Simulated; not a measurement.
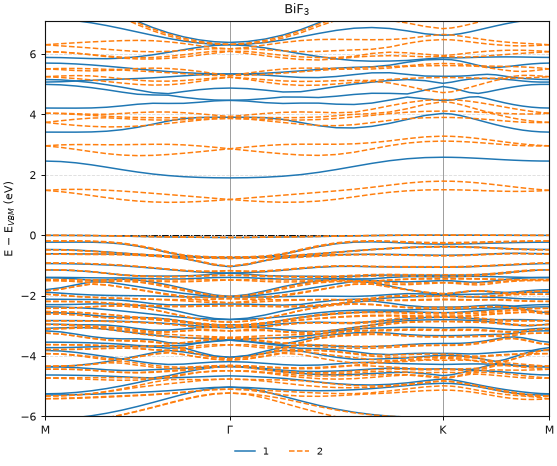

Band structures of a (111) slab cut from BiF₃ (Fm-3m), ended by F planes, 12 atoms in the cell, by two methods on the same cell. Each is counted from its own valence-band top.

Q: Which curve is which? The methods: PBE, PBE+SOC.

A: 1 is PBE; 2 is PBE+SOC. PBE gives a gap of 1.90 eV along the path and PBE+SOC gives a gap of 1.09 eV along the path. Spin-orbit coupling splits levels that are degenerate without it.

Settings. PBE: DFT PBE, scalar-relativistic, plane waves, PAW, no spin polarisation, 9×9×1 k mesh, 420 eV cutoff. PBE+SOC: DFT PBE, spin-orbit coupling, plane waves, PAW, 9×9×1 k mesh, 420 eV cutoff, Gaussian smearing of 0.05 eV.

Time and hardware: of two timed runs behind this (inputs of 12 atoms), the shorter took 1.9 min of wall time and the longer 16 min, on 2 threads of Arm Neoverse V1. The hosts were shared, and the program was a development build.
